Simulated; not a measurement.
## What other settings do to the phonons of CuRhSeO (built on the sites of a database entry of CuRhO2)

Which inputs matter for the phonons of CuRhSeO (built on the sites of a database entry of CuRhO2), and which break the run?

Main program and level: unnamed code; DFT PBEsol, scalar-relativistic, plane waves, PAW.

The structure was built from a prototype and need not be the compound's stable phase.

### 1. Starting point

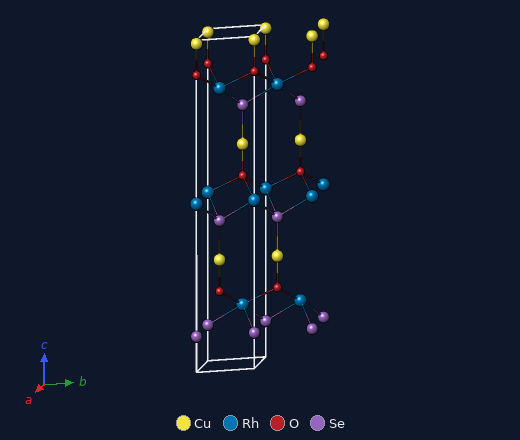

The cell as given, slightly off an axis (copper yellow, rhodium blue, oxygen red, selenium purple). 1×2×1 cells are drawn. This picture shows the conventional cell, with its axes. Bonds to atoms that aren't drawn are left out. Some periodic images of atoms are drawn too.

### 2. Modes at Γ

The cell comes from relaxations at this level that are not shown. The zone centre is the only wavevector solved here; it holds the modes that light can see, as far as symmetry allows. The response to a homogeneous field gives the Born charges and the dielectric tensor, and its change with displacement the Raman tensors.

Contents of input.yaml:

```yaml
crystal:
  lattice:
    - [1.7064332035, 0.9852096694, 6.2832333542]
    - [-1.7064332035, 0.9852096694, 6.2832333542]
    - [0.0, -1.9704193388, 6.2832333542]
  atoms:
    - { symbol: Cu, position: [0.0102210348, 0.0102210348, 0.0102210348] }
    - { symbol: Rh, position: [0.4925944177, 0.4925944177, 0.4925944177] }
    - { symbol: O, position: [0.1052586302, 0.1052586302, 0.1052586302] }
    - { symbol: Se, position: [0.8919259173, 0.8919259173, 0.8919259173] }
kpoints:
  mp_grid: { grid: [9, 9, 9] }
hamiltonian:
  xc: pbesol
scf:
  occupations: { method: fixed }
output:
  eigenvalues: true
phonons:
  method: dfpt
  dielectric: true
  rigid_motions: translations
  raman: true
```

The run is started by

```console
> dft run input.yaml --threads 8 --pin off --max-ram 14336MiB --backend cpu --events-out ev --progress --plain --runs-dir out
```

Numbers of over 12 decimals in the logs are rounded to 6 here.

The log of the run:

```text
Engine: dft, x86_64-unknown-linux-gnu
Pseudopotentials: kind: paw
Pseudopotential: Cu, paw, valence charge 19, recommended cutoff 420 eV (normal), Cu.paw
Pseudopotential: Rh, paw, valence charge 17, recommended cutoff 420 eV (normal), Rh.paw
Pseudopotential: O, paw, valence charge 6, recommended cutoff 420 eV (normal), O.paw
Pseudopotential: Se, paw, valence charge 16, recommended cutoff 420 eV (normal), Se.paw
Functional definition: PBEsol
  exchange = pbesol_x
  correlation = pbesol_c
Crystal: 4 atoms, lattice volume = 63.380 Å³
Basis set: ecut = 420 eV, 1221 PW (Γ), exchange–correlation on 90×90×90 points (8 copies of the dense FFT grid, shifted against one another)
Bands: 35, of which v1, the nominal top of the filled ones, is band 29 counted from 1 (28 counted from 0)
Symmetry: 6 space group operations
k-points: 205 of 729 (irreducible under 2 space group operations, time reversal used)
Non-local potential: Cu, projectors of the file, l = 0: 3, l = 1: 2, l = 2: 3, l = 3: 1
Non-local potential: Rh, projectors of the file, l = 0: 3, l = 1: 2, l = 2: 2, l = 3: 1
Non-local potential: O, projectors of the file, l = 0: 2, l = 1: 2, l = 2: 1
Non-local potential: Se, projectors of the file, l = 0: 2, l = 1: 2, l = 2: 3, l = 3: 1
PAW form: soft (Blöchl's): semilocal exchange-correlation on the pseudo side does not see the compensation charge
PAW frozen core: Cu, regenerated for the run's functional, and the local potential with it (the file was generated under x = pbe(κ = 0.804, μ = 0.219515), c = pbe(β = 0.066725))
PAW frozen core: Rh, regenerated for the run's functional, and the local potential with it (the file was generated under x = pbe(κ = 0.804, μ = 0.219515), c = pbe(β = 0.066725))
PAW frozen core: O, regenerated for the run's functional, and the local potential with it (the file was generated under x = pbe(κ = 0.804, μ = 0.219515), c = pbe(β = 0.066725))
PAW frozen core: Se, regenerated for the run's functional, and the local potential with it (the file was generated under x = pbe(κ = 0.804, μ = 0.219515), c = pbe(β = 0.066725))
PAW one-centre angular grid: Cu, 590 points (default); XC on 64 Gauss nodes
PAW one-centre angular grid: Rh, 590 points (default); XC on 64 Gauss nodes
PAW one-centre angular grid: O, 110 points (default); XC on 64 Gauss nodes
PAW one-centre angular grid: Se, 590 points (default); XC on 64 Gauss nodes
Initial density: superposition of atomic densities (neutral atoms: chi_scale 0, normalization atom), corrected by the library's trained network
Initial wavefunctions: pseudopotential atomic-orbital guess
Functional: x = pbesol(κ = 0.804, μ = 0.123457), c = pbesol(β = 0.046)
SCF iter   1: F=—  HF=-18911.346225 eV  |F-HF|=—  |Δ(HF+E_count)|=         —  Δρ=1.24e-2  dr2=7.15e-2  ethr=1.77e-3  ⟨swp⟩=4.8  Hψ=24537  notcnv=0  defer=806
preconditioner: auto → Resta (q_TF=auto, 2.688 Å⁻¹)  ε∞=8.8  [insulator: Δε(μ)=0.745 eV  Ē_g=9.419 eV  n_scr=22 (ndim 8)  ℏωp=26.4 eV  f_vac=0.073  ε∞_Penn≈8.8]
SCF iter   2: F=—  HF=-18911.332433 eV  |F-HF|=—  |Δ(HF+E_count)|=   1.38e-2  Δρ=5.60e-3  dr2=1.86e-2  ethr=1.23e-4  ⟨swp⟩=2.0  Hψ=11859  notcnv=0  defer=812
SCF iter   3: F=—  HF=-18911.330764 eV  |F-HF|=—  |Δ(HF+E_count)|=   1.67e-3  Δρ=5.25e-3  dr2=1.14e-2  ethr=3.20e-5  ⟨swp⟩=2.0  Hψ=12798  notcnv=0  defer=817
SCF iter   4: F=—  HF=-18911.328771 eV  |F-HF|=—  |Δ(HF+E_count)|=   1.99e-3  Δρ=1.36e-3  dr2=1.38e-3  ethr=1.96e-5  ⟨swp⟩=2.0  Hψ=8960  notcnv=0  defer=817
SCF iter   5: F=—  HF=-18911.328512 eV  |F-HF|=—  |Δ(HF+E_count)|=   2.59e-4  Δρ=5.06e-4  dr2=2.83e-4  ethr=2.37e-6  ⟨swp⟩=2.2  Hψ=10294  notcnv=0  defer=813
SCF iter   6: F=—  HF=-18911.328483 eV  |F-HF|=—  |Δ(HF+E_count)|=   2.86e-5  Δρ=2.63e-4  dr2=4.68e-5  ethr=4.88e-7  ⟨swp⟩=2.2  Hψ=9199  notcnv=0  defer=642
SCF iter   7: F=—  HF=-18911.328480 eV  |F-HF|=—  |Δ(HF+E_count)|=   3.73e-6  Δρ=1.26e-4  dr2=1.14e-5  ethr=8.07e-8  ⟨swp⟩=2.0  Hψ=10086  notcnv=0  defer=331
SCF iter   8: F=—  HF=-18911.328477 eV  |F-HF|=—  |Δ(HF+E_count)|=   2.72e-6  Δρ=5.00e-5  dr2=1.53e-6  ethr=1.96e-8  ⟨swp⟩=2.3  Hψ=9351  notcnv=0  defer=329
SCF iter   9: F=—  HF=-18911.328399 eV  |F-HF|=—  |Δ(HF+E_count)|=   7.80e-5  Δρ=1.85e-5  dr2=1.65e-7  ethr=2.63e-9  ⟨swp⟩=2.2  Hψ=10399  notcnv=0  defer=329
SCF iter  10: F=—  HF=-18911.328399 eV  |F-HF|=—  |Δ(HF+E_count)|=   5.64e-8  Δρ=9.08e-6  dr2=3.94e-8  ethr=2.84e-10  ⟨swp⟩=2.0  Hψ=10058  notcnv=0  defer=329
SCF iter  11: F=—  HF=-18911.328399 eV  |F-HF|=—  |Δ(HF+E_count)|=   1.29e-9  Δρ=4.69e-6  dr2=1.20e-8  ethr=6.79e-11  ⟨swp⟩=2.1  Hψ=11904  notcnv=0  defer=329
SCF iter  12: F=—  HF=-18911.328399 eV  |F-HF|=—  |Δ(HF+E_count)|=   1.08e-9  Δρ=1.76e-6  dr2=1.87e-9  ethr=2.07e-11  ⟨swp⟩=2.8  Hψ=12312  notcnv=0  defer=329
SCF iter  13: F=—  HF=-18911.328399 eV  |F-HF|=—  |Δ(HF+E_count)|=  2.91e-10  Δρ=1.22e-6  dr2=9.49e-10  ethr=3.22e-12  ⟨swp⟩=2.0  Hψ=8879  notcnv=0  defer=329
SCF iter  14: F=-18911.328399 eV  HF=-18911.328399 eV  |F-HF|=7.28e-12  |Δ(HF+E_count)|=  8.00e-11  Δρ=1.97e-7  dr2=2.41e-11  ethr=1.00e-12  ⟨swp⟩=10.2  Hψ=44299  notcnv=0
SCF 1 converged in 14 iterations: F = -18911.328399 eV  dr2 = 2.41e-11
  greatest PAW one-centre occupation: 1.000 electrons in one spin orbital (limit 2), on the Cu atom at site 0 (counted from 0), in its partial waves of l = 0
NSCF: frozen V_eff on 10 k-points
DFPT response loops at Γ: preconditioner auto → Resta (q_TF=auto, 2.688 Å⁻¹)  ε∞=8.9 (no band partly filled); β = 1.00, the filter's whole step (`scf.mixing.beta` (0.50) is not read by the response loops at its default; to damp them type it under 1.00, their step now; it binds the ground state too); Broyden in place of MSR1
── the response to a field inside a basis, on 12×12×12 k-points: an SCF that follows is theirs, and a resumed run solves both again ──
Bands: 30, of which v1, the nominal top of the filled ones, is band 29 counted from 1 (28 counted from 0)
k-points: 182
Initial density: handed on by an earlier stage of this run
Initial wavefunctions: pseudopotential atomic-orbital guess (no wavefunctions were taken with the density)
Eigensolver: Dense (182 Hₖ)
SCF iter   1: F=—  HF=-18911.291404 eV  |F-HF|=—  |Δ(HF+E_count)|=         —  Δρ=4.27e-4  dr2=2.26e-5  ethr=1.00e-1
preconditioner: auto → Resta (q_TF=auto, 2.688 Å⁻¹)  ε∞=21.2  [insulator: Δε(μ)=0.732 eV  Ē_g=5.874 eV  n_scr=22 (ndim 8)  ℏωp=26.4 eV  f_vac=0.068  ε∞_Penn≈21.2]
SCF iter   2: F=—  HF=-18911.291412 eV  |F-HF|=—  |Δ(HF+E_count)|=   7.45e-6  Δρ=3.02e-4  dr2=2.87e-5  ethr=3.90e-8
SCF iter   3: F=—  HF=-18911.291415 eV  |F-HF|=—  |Δ(HF+E_count)|=   2.92e-6  Δρ=1.77e-4  dr2=9.06e-6  ethr=3.90e-8
SCF iter   4: F=—  HF=-18911.291413 eV  |F-HF|=—  |Δ(HF+E_count)|=   2.13e-6  Δρ=8.97e-5  dr2=3.62e-6  ethr=1.56e-8
SCF iter   5: F=—  HF=-18911.291412 eV  |F-HF|=—  |Δ(HF+E_count)|=   5.63e-7  Δρ=1.58e-5  dr2=8.97e-8  ethr=6.25e-9
SCF iter   6: F=—  HF=-18911.291412 eV  |F-HF|=—  |Δ(HF+E_count)|=   1.31e-7  Δρ=1.32e-5  dr2=9.10e-8  ethr=1.55e-10
SCF iter   7: F=—  HF=-18911.291412 eV  |F-HF|=—  |Δ(HF+E_count)|=   6.32e-9  Δρ=4.11e-6  dr2=9.84e-9  ethr=1.55e-10
SCF iter   8: F=—  HF=-18911.291412 eV  |F-HF|=—  |Δ(HF+E_count)|=   1.62e-9  Δρ=2.07e-6  dr2=3.01e-9  ethr=1.70e-11
SCF iter   9: F=—  HF=-18911.291412 eV  |F-HF|=—  |Δ(HF+E_count)|=  8.37e-10  Δρ=1.19e-6  dr2=6.85e-10  ethr=5.19e-12
SCF iter  10: F=-18911.291412 eV  HF=-18911.291412 eV  |F-HF|=3.64e-12  |Δ(HF+E_count)|=  7.28e-11  Δρ=2.41e-7  dr2=5.91e-11  ethr=1.18e-12
SCF 1 converged in 10 iterations: F = -18911.291412 eV  dr2 = 5.91e-11
DFPT response loops at Γ: preconditioner auto → Resta (q_TF=auto, 2.688 Å⁻¹)  ε∞=9.1 (no band partly filled); β = 1.00, the filter's whole step (`scf.mixing.beta` (0.50) is not read by the response loops at its default; to damp them type it under 1.00, their step now; it binds the ground state too); Broyden in place of MSR1
DFPT response loops at Γ: mixed as the last ones told, above
WARN: field response: ε∞ stands inside a basis, on 12×12×12 points; the force constants stand on the 9×9×9 k-mesh, whose period is 12.48 times the interband length at k = (0.0000, 0.3333, 0.3333), direct gap 0.984 eV, under 14: take them and everything formed from them as unconverged, and compare with a denser kpoints.mp_grid
SCF converged after 14 iterations
Free energy (F): -18911.328399 eV
Harris-Foulkes:  -18911.328399 eV  (|F-HF|=7.28e-12)
Internal energy: -18911.328399 eV  (E = F + TS)
E sigma→0 (E₀):  -18911.328399 eV
Fermi energy:    11.021167 eV
--- Per-component energies (eV) ---
  E_band       = -1044.328544
  E_kinetic    = 1166.675572
  E_local      = -9987.500977  (includes V_loc(G=0)·N_el)
  E_nonlocal   = 211.082342
  E_hartree    = 4347.231105
  E_xc         = -483.517691
  E_vxc        = -581.950777  (∫ρ·V_xc dr)
  E_paw        = -7175.055335  (= ΣΔE_a)
  E_vpaw       = -547.099679  (= ΣTr[D̂ρ^β])
  E_aug_tail   = 0.002809  (compensation charges beyond the density's cutoff)
  E_ewald      = -6991.772365
  E_core_change = 1.526140  (= ΣΔE_core)
  E_smearing   = -0.000000  (= −TS)
  E_closure    = -0.000000  (closes the sum)
  Σ components = -18911.328399   (vs F -18911.328399, Δ=0.00e0)
--- Band table (eV; the first three rows and the last of 205) ---
  k-point 0: bands = [... 25 lower, 9.5182, 9.9263, 10.0141, 10.0141, 13.5042, 14.5955, 14.5955, 17.8460, ... 2 higher]
  k-point 1: bands = [... 25 lower, 9.5109, 9.9743, 10.1873, 10.3912, 13.6824, 13.9828, 14.4032, 18.6287, ... 2 higher]
  k-point 2: bands = [... 25 lower, 9.5858, 10.1367, 10.4437, 10.7746, 12.9888, 14.0250, 14.1883, 18.7211, ... 2 higher]
  k-point 204: bands = [... 25 lower, 9.4932, 10.3545, 10.8643, 10.9655, 13.5635, 14.1207, 15.3898, 16.6477, ... 2 higher]
--- Phonons (Γ-DFPT): 8 representative perturbations + reference, on 205 of 729 k-points (Σ response iterations 29) ---
  k mesh reduced under 2 symmetry operations, with k and −k counted as one. Each operation leaves every solved perturbation unchanged. A smaller set is not considered because the run solves the response to a homogeneous field
  ASR residual: 7.329e-5 → 0.000e0 eV/Å²; symmetrization residual: 6.127e-6 eV/Å²
  ASR residual per site (eV/Å²): 4.17e-5 7.33e-5 4.50e-5 2.25e-5
  Γ frequencies (cm⁻¹): 0.00 0.00 0.00 101.84 101.84 259.11 259.11 263.57 332.17 361.78 361.78 648.58
  ε∞ (high-frequency dielectric tensor):
       15.031483     0.000000    -0.000000
        0.000000    15.031483    -0.000000
       -0.000000    -0.000000    13.192713
  ε⁰ (static dielectric tensor: ions relaxed, cell fixed):
       20.947452    -0.000000     0.000000
       -0.000000    20.947452    -0.000000
        0.000000    -0.000000    13.940057
  ε⁰ − ε∞ (ionic part):
        5.915969    -0.000000     0.000000
       -0.000000     5.915969    -0.000000
        0.000000    -0.000000     0.747344
  softest optical mode at Γ: 101.84 cm⁻¹; the repairs (sum rule, projections) moved no ω² at Γ by more than (1.42 cm⁻¹)²
  Born effective charges Z* (e; rows j = field, columns β = displacement):
    site 0:
        -0.28572   -0.00000   -0.00000
        -0.00000   -0.28572   -0.00000
        -0.00000   -0.00000    0.95736
    site 1:
         1.26874   -0.00000    0.00000
         0.00000    1.26874   -0.00000
         0.00000   -0.00000   -0.18536
    site 2:
        -2.81078   -0.00000   -0.00000
        -0.00000   -2.81078    0.00000
        -0.00000    0.00000   -2.05478
    site 3:
         1.82776    0.00000    0.00000
         0.00000    1.82776   -0.00000
         0.00000   -0.00000    1.28278
  Z* charge neutrality: 5.890e-3 e pre-enforcement
  solved inside a basis spanned on kpoints, on 12×12×12 k-points transformed towards the longest dipole: ε∞ is read to err by 5.6e-2, Z* by 2.4e-2 e (field_mesh: kpoints solves on kpoints); Z* is corrected for what the basis lacks
  Raman tensors (in the event stream and the table raman_tensors.tsv): an entry may err by 2.1e0 Å², one of the second-order susceptibility by 1.8e1 pm/V (basis, points and sum rule); their sum over the sites missed zero by 8.232e-4 Å² ahead of its enforcement
  optical modes at Γ without the LO–TO term, one row a degenerate level:
      ω (cm⁻¹)  modes    IR ((D/Å)²/amu)  static Raman (Å⁴/amu)  depolarisation
        101.84      2             0.8889                13.4825           0.750
        259.11      2            10.7147              1866.3884           0.750
        263.57      1             0.0103              1053.9885           0.003
        332.17      1             0.8464              3749.2744           0.066
        361.78      2            13.9145                41.3944           0.750
        648.58      1             6.0529               900.9003           0.355
  optical modes at Γ + LO–TO along q̂ = [1.0000, 0.0000, 0.0000]:
      ω (cm⁻¹)  modes    IR ((D/Å)²/amu)  static Raman (Å⁴/amu)  depolarisation
        101.84      1             0.4444                 6.7413           0.750
        105.42      1             0.2453                30.5751           0.750
        259.11      1             5.3573               933.1942           0.750
        263.57      1             0.0103              1053.9885           0.003
        276.71      1             3.1827               385.4549           0.750
        332.17      1             0.8464              3749.2744           0.066
        361.78      1             6.9573                20.6972           0.750
        386.37      1             9.3311               518.4796           0.750
        648.58      1             6.0529               900.9003           0.355
  optical modes at Γ + LO–TO along q̂ = [0.0000, 1.0000, 0.0000]:
      ω (cm⁻¹)  modes    IR ((D/Å)²/amu)  static Raman (Å⁴/amu)  depolarisation
        101.84      1             0.4444                 6.7413           0.750
        105.42      1             0.2453                30.5751           0.750
        259.11      1             5.3573               933.1942           0.750
        263.57      1             0.0103              1053.9885           0.003
        276.71      1             3.1827               385.4549           0.750
        332.17      1             0.8464              3749.2744           0.066
        361.78      1             6.9573                20.6972           0.750
        386.37      1             9.3311               518.4796           0.750
        648.58      1             6.0529               900.9003           0.355
  optical modes at Γ + LO–TO along q̂ = [0.0000, 0.0000, 1.0000]:
      ω (cm⁻¹)  modes    IR ((D/Å)²/amu)  static Raman (Å⁴/amu)  depolarisation
        101.84      2             0.8889                13.4825           0.750
        259.11      2            10.7147              1866.3884           0.750
        263.62      1             0.0086              1159.5252           0.001
        335.25      1             0.7682              2188.0159           0.058
        361.78      2            13.9145                41.3944           0.750
        660.46      1             6.1328               282.1102           0.069
```

Run time: 13 min. Hardware: 8 threads of AMD EPYC 7R43, shared host; peak memory 3.5 GiB; 1.6 h of CPU time.

Numbers from this step:

| Quantity | Value |
| --- | --- |
| gap on the k-mesh | 0.7528 eV |
| volume per atom | 15.85 Å³ |
| sum-rule residual before enforcement | 7.33e-5 eV/Å² |
| miss of the charge sum rule | 0.005890 e |
| estimated error of the dielectric tensor | 0.05561 |
| estimated error of the Born charges | 0.02400 e |
| point group | 3m |
| highest optical mode at the zone centre (no LO-TO term) | 648.6 cm⁻¹ |
| lowest optical zone-centre mode | 101.8 cm⁻¹ |
| mean high-frequency dielectric constant | 14.42 |
| largest Born charge (third of the trace) | -2.559 e |
| mean static dielectric constant | 18.61 |
| top of the zone-centre spectrum with the field | 660.5 cm⁻¹ |

Without the LO-TO term. Patterns of degenerate modes are one choice out of their space. The modes at Γ (shares of kinetic energy by element, %):

| mode | frequency (cm⁻¹) | symmetry | Cu % | Rh % | O % | Se % |
| --- | --- | --- | --- | --- | --- | --- |
| 1 | 0.0 | acoustic | 24 | 39 | 6 | 30 |
| 2 | 0.0 | acoustic | 24 | 39 | 6 | 30 |
| 3 | 0.0 | acoustic | 24 | 39 | 6 | 30 |
| 4 | 101.8 | E | 74 | 16 | 0 | 10 |
| 5 | 101.8 | E | 74 | 16 | 0 | 10 |
| 6 | 259.1 | E | 0 | 19 | 31 | 49 |
| 7 | 259.1 | E | 0 | 19 | 31 | 49 |
| 8 | 263.6 | A1 | 54 | 41 | 5 | 0 |
| 9 | 332.2 | A1 | 8 | 19 | 4 | 70 |
| 10 | 361.8 | E | 1 | 26 | 63 | 10 |
| 11 | 361.8 | E | 1 | 26 | 63 | 10 |
| 12 | 648.6 | A1 | 14 | 1 | 85 | 0 |

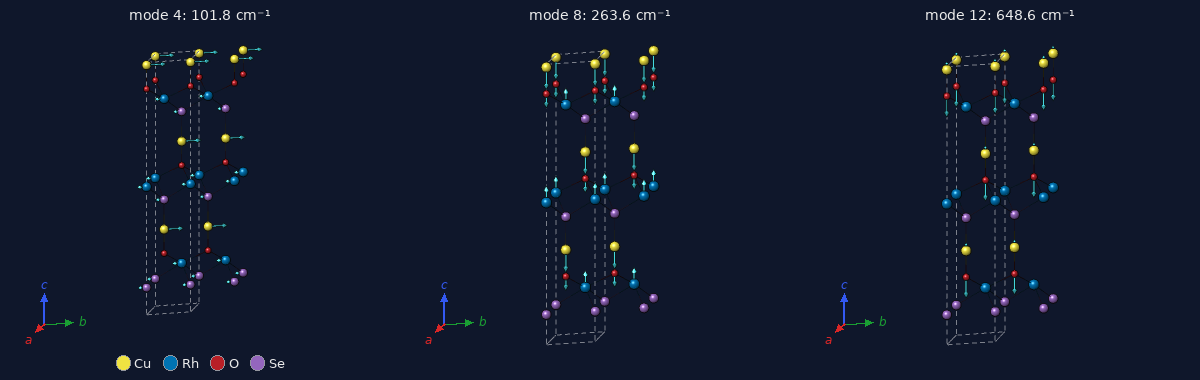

Displacement patterns of modes 4, 8 and 12 at Γ; arrows are exaggerated. Bonds to atoms that aren't drawn are left out. 1×2×1 conventional cells are drawn. Some periodic images of atoms are drawn too.

Before it was imposed, the acoustic sum rule was missed by 7.3e-5 eV/Å² and the charge sum rule by 0.0059 e. Small misses are needed for a sound result but don't prove that mesh and cutoff are converged. The lowest optical mode is real, 102 cm⁻¹.

The log warns of the k mesh: “the force constants stand on the 9×9×9 k-mesh, whose period is 12.48 times the interband length at k = (0.0000, 0.3333, 0.3333), direct gap 0.984 eV, under 14: take them and everything formed from them as unconverged”.

### 3. Test: Raman on, field off

The change under test: Raman on, field off. Against the base run the input also has a cap on SCF iterations.

Changes to input.yaml since step 2:

```diff
@@ -16,2 +16,3 @@
   occupations: { method: fixed }
+  max_iter: 100
 output:
@@ -20,4 +21,3 @@
   method: dfpt
-  dielectric: true
-  rigid_motions: translations
+  dielectric: false
   raman: true
```

The log of the run:

```text
Error: invalid value for `phonons.raman`: set without dielectric: true under method: dfpt — Raman tensors are formed of the response to a field; remove raman, or set dielectric: true
```

It took 0.07 s on 8 threads; peak memory 0.038 GiB.

The program refused the input before any cycle.

The program's message: “Error: invalid value for `phonons.raman`: set without dielectric: true under method: dfpt — Raman tensors are formed of the response to a field; remove raman, or set dielectric: true”

The fault put into the input: Raman tensors without the field response.

### 4. What came out

- highest optical mode at the zone centre (no LO-TO term), base: 649 cm⁻¹
- lowest optical zone-centre mode, base: 102 cm⁻¹

With Raman on, field off the run was refused at the start: Raman tensors without the field response. With the field response the log warns that the k mesh is coarse for the force constants too, so the frequencies may not be converged. The starting cell was built on a prototype and not taken from a measurement, so the phase need not exist. These are harmonic frequencies at zero temperature: anharmonic shifts, linewidths and thermal expansion are left out.

[Logs are printed without paths, hosts, clocks, repeated set-up lines and the standing remarks that a program may print on its own settings, such as how far it seeks lower states.]

[Hosts, paths, dates, database ids (printed as entryN), source tags and the programs' standing remarks are cut or masked in the printed files.]
